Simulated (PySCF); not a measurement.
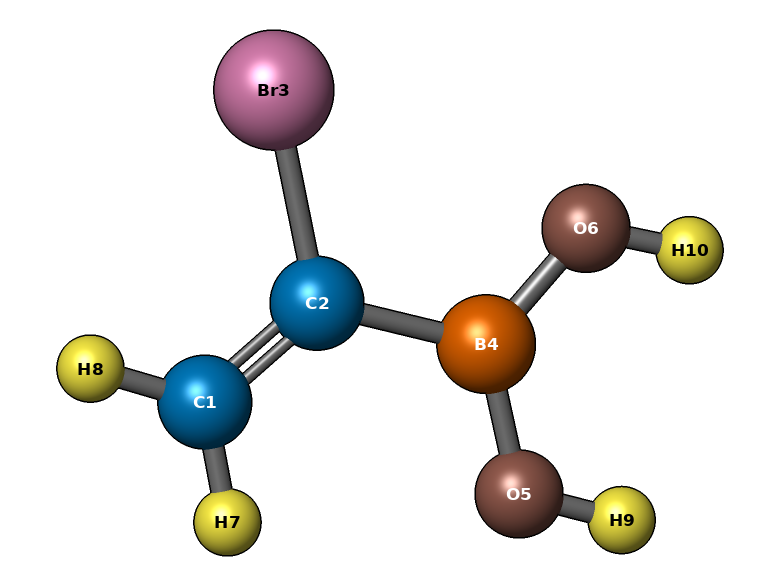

The geometry was computed by an optimisation with GFN2-xTB. No frequency run is at hand to confirm it as a minimum. Method: delta-SCF UKS SCAN, pcX-2 on the ionised atom, pcseg-1 elsewhere, spin-free X2C (PySCF 2.14.0).

Give the core-electron binding energies (to vacuum) of C1 1s, C2 1s, B4 1s, O5 1s.

```csv
atom,level,binding energy (eV)
C1,1s,290.2
C2,1s,291.1
B4,1s,197.6
O5,1s,539.5
```

The geometry is semi-empirical. Around B, Br such bond lengths and angles can be off by a tenth of an ångström or more and by several degrees, and values that hang on the shape move with them.

Timing: the PySCF run behind this (10 atoms in its input) needed 58 s of wall time on one thread (processor not recorded).
